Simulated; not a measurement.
## 2H-MoSe2 under Hf2CF2 MXene, AB: dipole of the cell against applied field, fitted and tested on a withheld row

System: 2H-MoSe2 under Hf2CF2 MXene, AB, 2 Se, 1 Mo, 2 F, 2 Hf and 1 C in the cell. Cell as run: a = 3.270, b = 3.270, c = 29.336 Å, angles 90.0, 90.0, 120.0°, 8 atoms. From the study “Stack of 2H-MoSe2 under Hf2CF2 MXene, shifted by a third of the diagonal in a perpendicular field”.

Method: plane-wave DFT, PBE-D4, built-in PAW; response to a field along the normal, atoms held. The program's warnings: vacuum below Fermi and xc potential rough in thin density. There is no gap over 0.03 eV, with or without the field. The main runs have no spin polarisation; a magnetic state could lie lower and would change these results. Spin-orbit coupling is left out, which matters for the bands of elements this heavy.

The table, with one value held back:

```
applied field (V/Å)  dipole of the cell (e·Å)
              -0.05                         ?
                  0                    0.0090
               0.05                    0.0406
                0.1                    0.0724
                0.2                    0.1366
                0.3                    0.2010
```

Fit the rows given and predict the dipole of the cell at applied field = -0.05 V/Å.

**Law.** In a weak field the induced dipole is proportional to the field, so the points should lie on a straight line whose intercept is the permanent dipole. In symbols, p = c0 + c1 F, with dipole of the cell in e·Å.

**Fit.** Least squares on 5 rows: the means are 0.13 for F and 0.09192 for the value; the sums about the means are Sxx = 0.058 and Sxy = 0.037142. So c1 = Sxy/Sxx = 0.640379 and c0 = 0.09192 − c1 × 0.13 = 0.0086707.

```
applied field (V/Å)  computed      fit  computed − fit
                  0    0.0090  0.00867         0.00033
               0.05    0.0406  0.04069        -0.00009
                0.1    0.0724  0.07271        -0.00031
                0.2    0.1366  0.13675        -0.00015
                0.3    0.2010  0.20078         0.00022
```

The slope, 0.64 e Å²/V, is the response of the cell; times 14.40 eV Å it is a polarisability volume α of 9.22 Å³. Over the cell's area of 9.259 Å², 4πα/A = 12.5 Å, which in a slab model is d (1 − 1/ε).

**Prediction.** At applied field = -0.05 V/Å the law predicts -0.02335 e·Å. The computed value is -0.0221 e·Å, 0.00125 above the prediction. The row lies beyond the fitted rows, so this is an extrapolation. The miss is 5.3 times the rms residual of the fit, 0.00024.

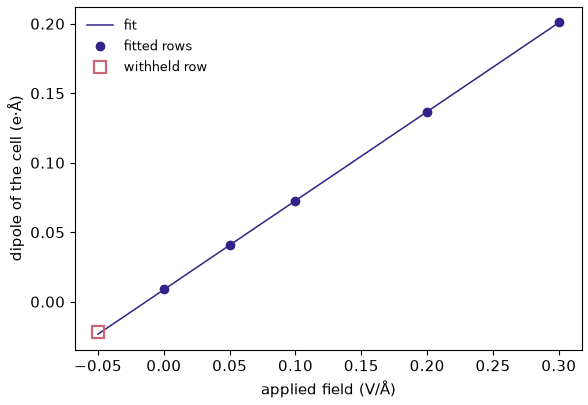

The rows, the fitted law and the withheld row.

Wall times in the study that this comes from, which may hold more runs than are used here (PBE-D4, Hf2MoCSe2F2, 8 atoms, k-mesh 18×18×1, cutoff 420 eV), all on 4 threads of Arm Neoverse N1, shared host:

| run | runs | wall time |
| --- | --- | --- |
| SCF, bands and DOS | 2 | 1.7 to 4.9 min each |
| SCF and bands | 4 | 91 s to 4.9 min each |

[Logs are printed without paths, hosts, clocks, repeated set-up lines and the standing remarks that a program may print on its own settings, such as how far it seeks lower states.]

[Hosts, paths, dates, database ids (printed as entryN), source tags and the programs' standing remarks are cut or masked in the printed files.]

[Maps of the electrostatic potential energy from the program leave out the sawtooth potential of an applied field or a dipole correction, so their vacuum need not be flat; planar profiles and work functions include it.]
